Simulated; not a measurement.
## 3-layer 1T-SbSBr (AA) in a perpendicular field

Wanted: the out-of-plane response of the 3-layer 1T-SbSBr (AA). A positive field points along +c.

Program: an electronic-structure code. Level of theory: plane-wave DFT, PBEsol-D3(BJ), built-in PAW, in the first sound run; inputs show where later runs differ. Results are calculated unless marked as measured.

### Step 1. Set-up

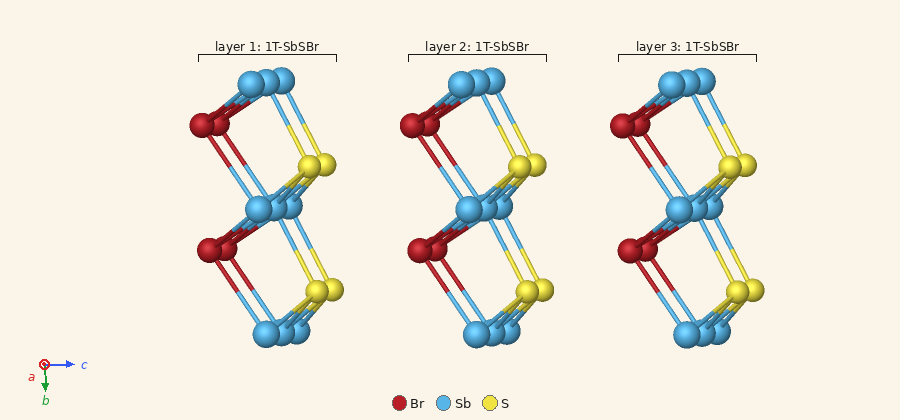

The starting structure, seen from the side, with the c axis across the page (bromine red, antimony blue, sulfur yellow). 2×2×1 cells are drawn. Some periodic images of atoms are drawn too.

The cell holds 9 atoms: 3 Br, 3 Sb and 3 S. Cell: a = 4.056 Å, b = 4.056 Å, c = 60.205 Å, α = 90.0°, β = 90.0°, γ = 120.0°. Regions: layer 1: 1T-SbSBr, 3 atoms (1 Br, 1 Sb and 1 S); layer 2: 1T-SbSBr, 3 atoms (1 Br, 1 Sb and 1 S); layer 3: 1T-SbSBr, 3 atoms (1 Br, 1 Sb and 1 S). Vacuum lies along c.

As a file:

```cif
data_structure
_symmetry_space_group_name_H-M 'P 1'
_symmetry_Int_Tables_number 1
_cell_length_a 4.0563
_cell_length_b 4.0563
_cell_length_c 60.2053
_cell_angle_alpha 90.000
_cell_angle_beta 90.000
_cell_angle_gamma 120.000
_cell_volume 857.86
loop_
_atom_site_label
_atom_site_type_symbol
_atom_site_fract_x
_atom_site_fract_y
_atom_site_fract_z
_atom_site_occupancy
Br1 Br 0.66667 0.33333 0.37870 1
Sb2 Sb 0.00000 0.00000 0.40514 1
S3 S 0.33333 0.66667 0.42524 1
Br4 Br 0.66667 0.33333 0.47673 1
Sb5 Sb 0.00000 0.00000 0.50316 1
S6 S 0.33333 0.66667 0.52327 1
Br7 Br 0.66667 0.33333 0.57476 1
Sb8 Sb 0.00000 0.00000 0.60119 1
S9 S 0.33333 0.66667 0.62130 1
```

### Step 2. Relaxing the slab

The starting cell is a guess, so the in-plane lattice and the atoms are relaxed first, with the slab cut off from its images along the normal.

input.yaml

```yaml
crystal:
  lattice:
    - [4.05625, 0.0, 0.0]
    - [-2.028125, 3.5128155441, 0.0]
    - [0.0, 0.0, 60.2052624973]
  atoms:
    - { symbol: Br, position: [0.6666666667, 0.3333333333, 0.3787044364] }
    - { symbol: Sb, position: [0.0, 0.0, 0.4051358669] }
    - { symbol: S, position: [0.3333333333, 0.6666666667, 0.4252411351] }
    - { symbol: Br, position: [0.6666666667, 0.3333333333, 0.4767316506] }
    - { symbol: Sb, position: [0.0, 0.0, 0.5031630812] }
    - { symbol: S, position: [0.3333333333, 0.6666666667, 0.5232683494] }
    - { symbol: Br, position: [0.6666666667, 0.3333333333, 0.5747588649] }
    - { symbol: Sb, position: [0.0, 0.0, 0.6011902954] }
    - { symbol: S, position: [0.3333333333, 0.6666666667, 0.6212955636] }
  periodic: [true, true, false]
kpoints:
  mp_grid: { grid: [12, 12, 1] }
hamiltonian:
  xc: pbesol
  dispersion: d3bj
scf:
  occupations: { method: fermi_dirac, width: 0.05 }
  convergence: { dr2_threshold: 1.0e-09 }
relax:
  f_tol: 0.004
  max_steps: 90
  cell: {}
output:
  write_potential: true
  write_density: true
  volumetric_format: npy
```

Launch:

```console
> dft run input.yaml --threads 4 --pin off --max-ram 12288MiB --backend cpu --events-out ev --progress --plain --runs-dir out
```

Numbers of over 12 decimals in the logs are rounded to 6 here.

The log of the run:

```text
Warning: relax.cell: scf.convergence.dr2_threshold = 1e-9 eV is looser than the 1.48657390292e-10 eV advised for a relaxation that steers and ends on the stress (1e-10 eV for each atom of the cell: 9, times the square of relax.cell.stress_2d_tol = 0.05 N/m over 24.6 Å (the atoms' height at the walk's start and 5 Å past either face), 2.032e-2 GPa, over a crystal's default 0.05). What an SCF threshold leaves in a stress goes as its square root, and in the free energy as the threshold itself, and one threshold admits the most on a small cell: [figures from the program's tests cut] Set scf.convergence.dr2_threshold to 1.48657390292e-10 eV or tighter. [rest of the remark cut]
Engine: dft, x86_64-unknown-linux-gnu
Pseudopotentials: kind: paw
Pseudopotential: Br, paw, valence charge 7, recommended cutoff 420 eV (normal), Br.paw
Pseudopotential: Sb, paw, valence charge 15, recommended cutoff 420 eV (normal), Sb.paw
Pseudopotential: S, paw, valence charge 6, recommended cutoff 420 eV (normal), S.paw
Functional definition: PBEsol
  exchange = pbesol_x
  correlation = pbesol_c
Crystal: 9 atoms, lattice volume = 857.856 Å³
Basis set: ecut = 420 eV, 16749 PW (Γ), exchange–correlation on 60×60×810 points (8 copies of the dense FFT grid, shifted against one another)
Bands: 51, of which v1, the nominal top of the filled ones, is band 42 counted from 1 (41 counted from 0)
Symmetry: 6 space group operations
Space group: P3m1 (ITA 156), of the structure as read, at distance tolerance 9.5e-5 Å
k-points: 19 of 144 (time reversal used)
Non-local potential: Br, projectors of the file, l = 0: 2, l = 1: 2, l = 2: 2
Non-local potential: Sb, projectors of the file, l = 0: 2, l = 1: 2, l = 2: 2, l = 3: 2
Non-local potential: S, projectors of the file, l = 0: 2, l = 1: 2, l = 2: 2
PAW form: soft (Blöchl's): semilocal exchange-correlation on the pseudo side does not see the compensation charge
PAW frozen core: Br, regenerated for the run's functional, and the local potential with it (the file was generated under x = pbe(κ = 0.804, μ = 0.219515), c = pbe(β = 0.066725))
PAW frozen core: Sb, regenerated for the run's functional, and the local potential with it (the file was generated under x = pbe(κ = 0.804, μ = 0.219515), c = pbe(β = 0.066725))
PAW frozen core: S, regenerated for the run's functional, and the local potential with it (the file was generated under x = pbe(κ = 0.804, μ = 0.219515), c = pbe(β = 0.066725))
PAW one-centre angular grid: Br, 110 points (default); XC on 64 Gauss nodes
PAW one-centre angular grid: Sb, 590 points (default); XC on 64 Gauss nodes
PAW one-centre angular grid: S, 110 points (default); XC on 64 Gauss nodes
Initial density: superposition of atomic densities (neutral atoms: chi_scale 0, normalization atom), corrected by the library's trained network
Initial wavefunctions: pseudopotential atomic-orbital guess
Functional: x = pbesol(κ = 0.804, μ = 0.123457), c = pbesol(β = 0.046)
SCF iter   1: F=—  HF=-30093.286494 eV  |F-HF|=—  |Δ(HF+E_count)|=         —  Δρ=2.09e-3  dr2=6.90e-2  ethr=1.77e-3  ⟨swp⟩=19.9  Hψ=6829  notcnv=0  defer=8
preconditioner: auto → Resta (q_TF=auto, 1.852 Å⁻¹)  ε∞=2.1  [insulator: Δε(μ)=0.365 eV  Ē_g=9.040 eV  σ=0.050 eV  W_gap=0.94  n_scr=88 (ndim 8)  ℏωp=9.3 eV  f_vac=0.699  D(μ)=0.03/eV (n_scr^D=0)  ε∞_Penn≈2.1  vacuum switching on, ρ_ref=5.9e-3 e/Å³]
SCF iter   2: F=—  HF=-30093.272738 eV  |F-HF|=—  |Δ(HF+E_count)|=   1.38e-2  Δρ=8.11e-4  dr2=1.84e-2  ethr=8.22e-5  ⟨swp⟩=3.6  Hψ=2139  notcnv=0  defer=34
preconditioner: auto → LDOS  [insulator: Δε(μ)=0.265 eV  Ē_g=9.060 eV  σ=0.050 eV  W_gap=0.77  n_scr=88 (ndim 8)  ℏωp=9.3 eV  f_vac=0.699  D(μ)=0.31/eV (n_scr^D=4)  ε∞_Penn≈2.1  β→1.0]
SCF iter   3: F=—  HF=-30093.286488 eV  |F-HF|=—  |Δ(HF+E_count)|=   1.38e-2  Δρ=1.35e-3  dr2=1.45e-1  ethr=2.19e-5  ⟨swp⟩=3.1  Hψ=2126  notcnv=0  defer=34  recentre
SCF iter   4: F=—  HF=-30093.272098 eV  |F-HF|=—  |Δ(HF+E_count)|=   1.44e-2  Δρ=3.10e-4  dr2=5.61e-3  ethr=2.19e-5  ⟨swp⟩=2.9  Hψ=2055  notcnv=0  defer=34
SCF iter   5: F=—  HF=-30093.271929 eV  |F-HF|=—  |Δ(HF+E_count)|=   1.69e-4  Δρ=1.08e-4  dr2=5.22e-4  ethr=6.67e-6  ⟨swp⟩=1.7  Hψ=1247  notcnv=0  defer=34
SCF iter   6: F=—  HF=-30093.271963 eV  |F-HF|=—  |Δ(HF+E_count)|=   3.44e-5  Δρ=6.35e-5  dr2=1.44e-4  ethr=6.21e-7  ⟨swp⟩=2.8  Hψ=1650  notcnv=0  defer=34
SCF iter   7: F=—  HF=-30093.271966 eV  |F-HF|=—  |Δ(HF+E_count)|=   2.97e-6  Δρ=2.85e-5  dr2=9.56e-6  ethr=1.71e-7  ⟨swp⟩=2.3  Hψ=1250  notcnv=0  defer=32
SCF iter   8: F=—  HF=-30093.271964 eV  |F-HF|=—  |Δ(HF+E_count)|=   2.78e-6  Δρ=1.14e-5  dr2=1.24e-6  ethr=1.14e-8  ⟨swp⟩=3.0  Hψ=1941  notcnv=0  defer=32
SCF iter   9: F=—  HF=-30093.272154 eV  |F-HF|=—  |Δ(HF+E_count)|=   1.91e-4  Δρ=4.59e-6  dr2=1.77e-7  ethr=1.48e-9  ⟨swp⟩=2.8  Hψ=1704  notcnv=0  defer=32
SCF iter  10: F=—  HF=-30093.272155 eV  |F-HF|=—  |Δ(HF+E_count)|=   2.94e-7  Δρ=1.27e-6  dr2=1.91e-8  ethr=2.11e-10  ⟨swp⟩=2.8  Hψ=1938  notcnv=0  defer=32
SCF iter  11: F=—  HF=-30093.272155 eV  |F-HF|=—  |Δ(HF+E_count)|=   1.18e-8  Δρ=4.92e-7  dr2=2.37e-9  ethr=2.27e-11  ⟨swp⟩=2.9  Hψ=1889  notcnv=0  defer=32
SCF iter  12: F=-30093.272155 eV  HF=-30093.272155 eV  |F-HF|=2.15e-9  |Δ(HF+E_count)|=   7.08e-9  Δρ=1.69e-7  dr2=3.19e-10  ethr=1.19e-12  ⟨swp⟩=11.7  Hψ=7455  notcnv=0
SCF 1 converged in 12 iterations: F = -30093.272155 eV  dr2 = 3.19e-10
  greatest PAW one-centre occupation: 0.997 electrons in one spin orbital (limit 2), on the Sb atom at site 1 (counted from 0), in its partial waves of l = 2
relax step   1: F+E_penalty+E_count = -30093.27215462 eV  Δ(F+E_penalty+E_count) = +0.000e0 eV  max|allowed force component| = 1.411e0 eV/Å  Δτ_max = 0.0000 Å  P = +1.736 N/m  Ω = 857.856 Å³  fix = [c, alpha, beta]  reactions: c +0.000 N/m  (12 SCF iters, accepted)
Crystal: 9 atoms, lattice volume = 851.720 Å³
Basis set: ecut = 420 eV, 16701 PW (Γ), exchange–correlation on 60×60×810 points (8 copies of the dense FFT grid, shifted against one another)
Initial density: handed on by an earlier stage of this run
Initial wavefunctions: those handed on with the density
iter 1 solved again at ethr=8.92e-4 eV; its pass at ethr=3.10e-3 eV (dr2=7.49e-1 eV) is discarded
SCF iter   1: F=—  HF=-30094.016498 eV  |F-HF|=—  |Δ(HF+E_count)|=         —  Δρ=3.38e-3  dr2=7.96e-1  ethr=8.92e-4  ⟨swp⟩=2.1  Hψ=6107  notcnv=0
[...]
relax step   4: F+E_penalty+E_count = -30094.14972840 eV  Δ(F+E_penalty+E_count) = -1.742e-2 eV  max|allowed force component| = 4.259e-2 eV/Å  Δτ_max = 0.0309 Å  P = -0.024 N/m  Ω = 784.975 Å³  energy of the carried Pulay correction = +3.126e-3 eV  fix = [c, alpha, beta]  reactions: c -0.000 N/m  (11 SCF iters, accepted)
[...]
relax step   5: F+E_penalty+E_count = -30094.15100495 eV  Δ(F+E_penalty+E_count) = -1.277e-3 eV  max|allowed force component| = 8.428e-3 eV/Å  Δτ_max = 0.0404 Å  P = +0.018 N/m  Ω = 782.702 Å³  energy of the carried Pulay correction = +3.228e-3 eV  fix = [c, alpha, beta]  reactions: c +0.000 N/m  (11 SCF iters, accepted)
[...]
relax step   6: F+E_penalty+E_count = -30094.15108160 eV  Δ(F+E_penalty+E_count) = -7.665e-5 eV  max|allowed force component| = 1.359e-3 eV/Å  Δτ_max = 0.0118 Å  P = -0.002 N/m  Ω = 782.565 Å³  energy of the carried Pulay correction = +3.234e-3 eV  fix = [c, alpha, beta]  reactions: c -0.000 N/m  (10 SCF iters, accepted)
Basis set: ecut = 420 eV, 15429 PW (Γ), exchange–correlation on 54×54×810 points (8 copies of the dense FFT grid, shifted against one another)
Initial wavefunctions: pseudopotential atomic-orbital guess (no wavefunctions were taken with the density)
iter 1 solved again at ethr=2.45e-6 eV; its pass at ethr=3.10e-3 eV (dr2=2.06e-3 eV) is discarded
SCF iter   1: F=—  HF=-30094.147769 eV  |F-HF|=—  |Δ(HF+E_count)|=         —  Δρ=3.97e-5  dr2=1.49e-6  ethr=2.45e-6  ⟨swp⟩=4.5  Hψ=10313  notcnv=0
eigensolver tolerance schedule: the retry pair's looser diagonalisation over-reported the residual by 1379.91 of it (diagonalisation noise at an unbounded share of the residual, at the tolerance the schedule requests for it); recorded, not acted on — ethr = c·dr2/N_el stays at c = 1.0e-1
preconditioner: auto → Resta (q_TF=auto, 1.881 Å⁻¹)  ε∞=2.2  [insulator: Δε(μ)=1.185 eV  Ē_g=8.757 eV  σ=0.050 eV  W_gap=1.00  n_scr=54 (ndim 8)  ℏωp=9.8 eV  f_vac=0.688  D(μ)=0.00/eV (n_scr^D=0)  ε∞_Penn≈2.2  vacuum switching on, ρ_ref=5.6e-3 e/Å³]
SCF iter   2: F=—  HF=-30094.147911 eV  |F-HF|=—  |Δ(HF+E_count)|=   1.42e-4  Δρ=2.09e-5  dr2=5.23e-7  ethr=1.77e-9  ⟨swp⟩=4.4  Hψ=3089  notcnv=0
SCF iter   3: F=—  HF=-30094.147913 eV  |F-HF|=—  |Δ(HF+E_count)|=   1.65e-6  Δρ=6.92e-6  dr2=4.79e-6  ethr=6.23e-10  ⟨swp⟩=2.8  Hψ=1948  notcnv=0  recentre
SCF iter   4: F=—  HF=-30094.147913 eV  |F-HF|=—  |Δ(HF+E_count)|=   3.57e-7  Δρ=1.29e-6  dr2=2.68e-8  ethr=6.23e-10  ⟨swp⟩=2.8  Hψ=1531  notcnv=0
SCF iter   5: F=—  HF=-30094.147913 eV  |F-HF|=—  |Δ(HF+E_count)|=   1.03e-9  Δρ=7.37e-7  dr2=3.40e-9  ethr=3.19e-11  ⟨swp⟩=2.7  Hψ=1796  notcnv=0
SCF iter   6: F=—  HF=-30094.147913 eV  |F-HF|=—  |Δ(HF+E_count)|=  8.51e-10  Δρ=4.36e-7  dr2=1.20e-8  ethr=1.19e-12  ⟨swp⟩=15.2  Hψ=8483  notcnv=0  recentre
SCF iter   7: F=-30094.147913 eV  HF=-30094.147913 eV  |F-HF|=6.66e-10  |Δ(HF+E_count)|=  8.33e-10  Δρ=1.64e-7  dr2=3.55e-10  ethr=1.19e-12  ⟨swp⟩=8.6  Hψ=6542  notcnv=0
SCF 7 converged in 7 iterations: F = -30094.147913 eV  dr2 = 3.55e-10
relax step   7: F+E_penalty+E_count = -30094.14791261 eV  Δ(F+E_penalty+E_count) = +3.169e-3 eV  max|allowed force component| = 1.655e-3 eV/Å  Δτ_max = 0.0000 Å  P = -0.004 N/m  Ω = 782.565 Å³  fix = [c, alpha, beta]  reactions: c -0.000 N/m  stress off target by 4.36e-3 N/m on what of the cell is left free  SCF on the basis re-selected at this cell (its energy is not comparable with the rows above)  (7 SCF iters)
basis re-selected at this cell: Δ(F+E_penalty+E_count) = +3.169e-3 eV, ΔP = -0.002 N/m vs the last step (what re-selecting the basis moved, of the pressure what is left beyond the Pulay correction that the steps carried, after the strain that the cell walked since its last selection, with what the two solves' SCF thresholds leave and, on support functions, any second-order correction that the steps lacked; it is no measure of the basis error at this ecutwfc). The dense FFT grid was sized anew with the basis: this SCF ran on 27×27×405 points, the steps before it on 30×30×405, so part of this shift can come from that change (see relax.cell in the input reference). [rest of the remark cut]
WARN: The output density's exchange-correlation potential varies sharply where the density is thin. Do not read a vacuum level from v_tot or v_xc, or from such a field of the output density. On a cell that repeats whose density bears no net charge and no dipole along the vacuum's axis use v_es (v_loc + v_h of the components); under efield.dipole_correction with no amplitude use v_es + v_field, which holds any externa [...]
SCF converged after 7 iterations
Free energy (F): -30094.147913 eV
Harris-Foulkes:  -30094.147913 eV  (|F-HF|=6.66e-10)
Internal energy: -30094.147912 eV  (E = F + TS)
E sigma→0 (E₀):  -30094.147912 eV
Entropy (-TS):   -0.000001 eV (-0.000 meV/atom)
Fermi energy:    -5.157988 eV
--- Per-component energies (eV) ---
  E_band       = -1680.011277
  E_kinetic    = 1337.155770
  E_local      = -460080.756145  (includes V_loc(G=0)·N_el)
  E_nonlocal   = 1386.727370
  E_hartree    = 229028.345474
  E_xc         = -1483.848063
  E_vxc        = -861.022720  (∫ρ·V_xc dr)
  E_paw        = -21852.905550  (= ΣΔE_a)
  E_vpaw       = -1518.800209  (= ΣTr[D̂ρ^β])
  E_aug_tail   = -0.000001  (compensation charges beyond the density's cutoff)
  E_ewald      = 221571.994975
  E_disp       = -2.319971  (pairwise vdW)
  E_core_change = 1.458230  (= ΣΔE_core)
  E_smearing   = -0.000001  (= −TS)
  E_closure    = 0.000000  (closes the sum)
  Σ components = -30094.147913   (vs F -30094.147913, Δ=0.00e0)
--- Forces (eV/Å), atoms counted from 1 ---
  atom   1  Br    -0.00000000    -0.00000000     0.00032930
  atom   2  Sb    -0.00000000    -0.00000000    -0.00149162
  atom   3  S      0.00000000     0.00000000     0.00096981
  atom   4  Br    -0.00000000    -0.00000000     0.00058271
  atom   5  Sb    -0.00000000    -0.00000000    -0.00002062
  atom   6  S      0.00000000     0.00000000    -0.00034784
  atom   7  Br    -0.00000000    -0.00000000    -0.00004338
  atom   8  Sb    -0.00000000    -0.00000000    -0.00162564
  atom   9  S      0.00000000     0.00000000     0.00165543
  max |Σ_I F_I| component: 8.15e-6 eV/Å
--- 2D stress c σ (N/m, compression-positive) ---
       -0.004362       0.000000      -0.000000
        0.000000      -0.004362      -0.000000
       -0.000000      -0.000000      -0.000000
  P = ½ c Tr σ = -0.0044 N/m
--- Band table (eV; the first three rows and the last of 19) ---
  k-point 0: bands = [... 38 lower, -7.2970, -6.9043, -6.3539, -5.9409, -4.6338, -4.5574, -4.4344, -3.6334, ... 5 higher]
  k-point 1: bands = [... 38 lower, -7.2704, -6.4865, -6.1045, -5.8185, -4.4674, -4.3204, -4.1816, -3.6068, ... 5 higher]
  k-point 2: bands = [... 38 lower, -7.2738, -6.2497, -6.0474, -5.8232, -4.2437, -4.0043, -3.7664, -3.3561, ... 5 higher]
  k-point 18: bands = [... 38 lower, -7.5206, -6.9119, -6.4900, -6.0885, -3.4489, -2.9463, -2.9249, -2.5118, ... 5 higher]
  the weakly bound empty levels are not read free of the cell's end (no_gap_told)
--- Relaxed structure (6 steps of the walk, 6 accepted, 1 SCFs on fresh bases) ---
  F+E_penalty+E_count = -30094.14791261 eV   max|allowed force component| = 1.655e-3 eV/Å   (the final SCF, on the basis selected at the relaxed cell)
  cell:  # Å, volume = 782.5651 Å³
    - [3.874161, 0.0, 0]
    - [-1.937081, 3.355122, 0]
    - [0, 0, 60.2052624973]
  atoms:
    - { symbol: Br, position: [0.666667, 0.333333, 0.372465] }
    - { symbol: Sb, position: [-7.014197929374766e-19, 0, 0.404497] }
    - { symbol: S, position: [0.333333, 0.666667, 0.427845] }
    - { symbol: Br, position: [0.666667, 0.333333, 0.472007] }
    - { symbol: Sb, position: [8.739480107592216e-19, 0, 0.503959] }
    - { symbol: S, position: [0.333333, 0.666667, 0.527232] }
    - { symbol: Br, position: [0.666667, 0.333333, 0.571408] }
    - { symbol: Sb, position: [2.414499412278558e-18, 0, 0.603388] }
    - { symbol: S, position: [0.333333, 0.666667, 0.626689] }
```

The job ended after 57 s (4 threads of AMD EPYC 9R45 (Zen 5), shared host; peak memory 1.8 GiB; 3.7 min of CPU time).

Step by step:

| step | energy less that of the first step (eV) | largest force component (eV/Å) | volume (Å³) |
| --- | --- | --- | --- |
| 1 | 0.0000 | 1.4107 | 857.86 |
| 2 | -0.6459 | 0.2068 | 851.72 |
| 3 | -0.8602 | 0.2003 | 796.22 |
| 4 | -0.8776 | 0.0426 | 784.97 |
| 5 | -0.8789 | 0.0084 | 782.70 |
| 6 | -0.8789 | 0.0014 | 782.57 |
| 7* | -0.8758 | 0.0017 | 782.57 |

Relaxation steps marked * repeat the geometry before them on a plane-wave basis chosen anew for their cell, so energy and pressure can jump there.

The run keeps the 6 symmetry operations that it works with, so distortions that break them were not tested.

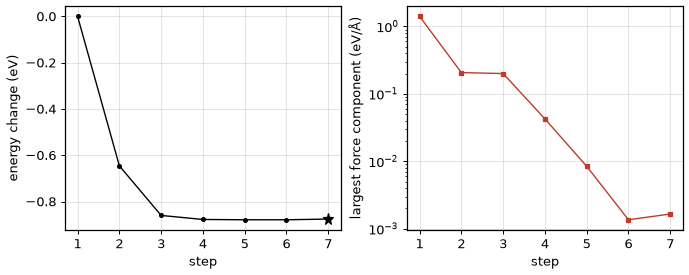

Energy and largest force along the relaxation. Stars mark steps on a basis chosen anew.

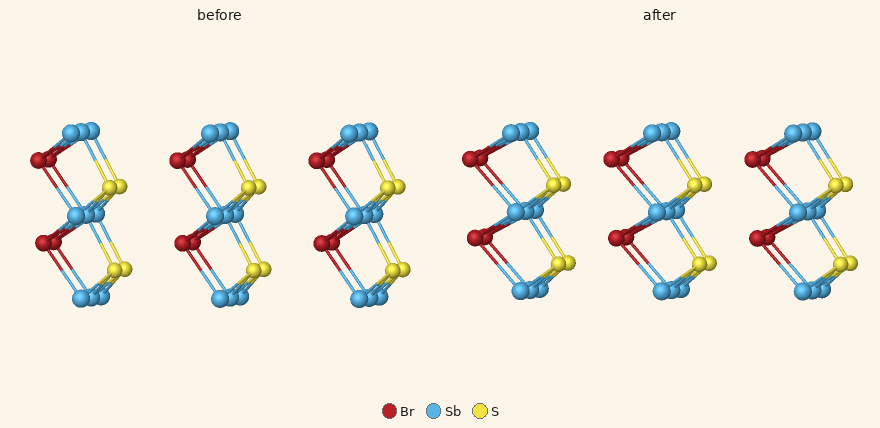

The structure before and after the relaxation, drawn at the same scale.

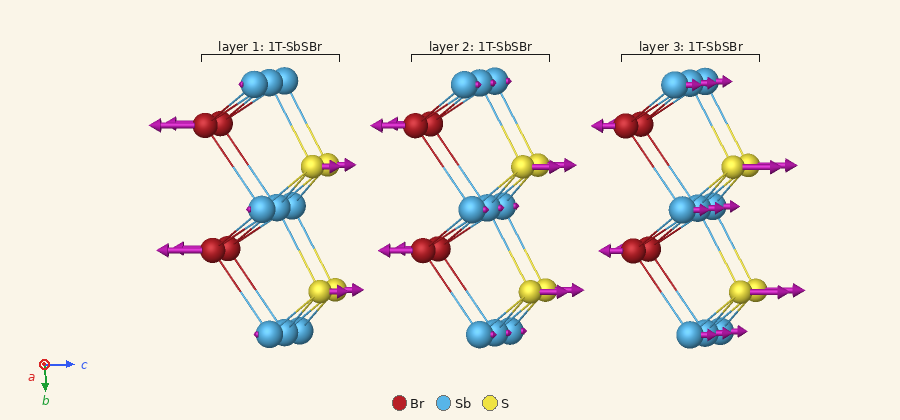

Displacements in the relaxation, exaggerated, measured against the changing cell; the longest in the cell stands for 0.38 Å. 2×2×1 cells are drawn. Some periodic images of atoms are drawn too.

| cell as run | before | after | change |
| --- | --- | --- | --- |
| a (Å) | 4.056 | 3.874 | -4.5 % |
| b (Å) | 4.056 | 3.874 | -4.5 % |

The atoms that moved most (Å, along periodic axes as changes of fractional coordinates times the final cell, across vacuum about the mean position):

| atom | dx | dy | dz | length |
| --- | --- | --- | --- | --- |
| Br1 | 0.000 | 0.000 | -0.376 | 0.376 |
| S9 | 0.000 | 0.000 | 0.325 | 0.325 |
| Br4 | 0.000 | 0.000 | -0.284 | 0.284 |
| S6 | 0.000 | 0.000 | 0.239 | 0.239 |
| Br7 | 0.000 | 0.000 | -0.202 | 0.202 |
| S3 | 0.000 | 0.000 | 0.157 | 0.157 |
| Sb8 | 0.000 | 0.000 | 0.132 | 0.132 |
| Sb5 | 0.000 | 0.000 | 0.048 | 0.048 |

Final coordinates:

```cif
data_structure
_symmetry_space_group_name_H-M 'P 1'
_symmetry_Int_Tables_number 1
_cell_length_a 3.8742
_cell_length_b 3.8742
_cell_length_c 60.2053
_cell_angle_alpha 90.000
_cell_angle_beta 90.000
_cell_angle_gamma 120.000
_cell_volume 782.57
loop_
_atom_site_label
_atom_site_type_symbol
_atom_site_fract_x
_atom_site_fract_y
_atom_site_fract_z
_atom_site_occupancy
Br1 Br 0.66667 0.33333 0.37247 1
Sb2 Sb 0.00000 0.00000 0.40450 1
S3 S 0.33333 0.66667 0.42785 1
Br4 Br 0.66667 0.33333 0.47201 1
Sb5 Sb 0.00000 0.00000 0.50396 1
S6 S 0.33333 0.66667 0.52723 1
Br7 Br 0.66667 0.33333 0.57141 1
Sb8 Sb 0.00000 0.00000 0.60339 1
S9 S 0.33333 0.66667 0.62669 1
```

The lattice constant a goes from 4.056 to 3.874 Å.

[end of part 1 of 4]

[Logs are printed without paths, hosts, clocks, repeated set-up lines and the standing remarks that a program may print on its own settings, such as how far it seeks lower states.]

[Hosts, paths, dates, database ids (printed as entryN), source tags and the programs' standing remarks are cut or masked in the printed files.]

[Maps of the electrostatic potential energy from the program leave out the sawtooth potential of an applied field or a dipole correction, so their vacuum need not be flat; planar profiles and work functions include it.]
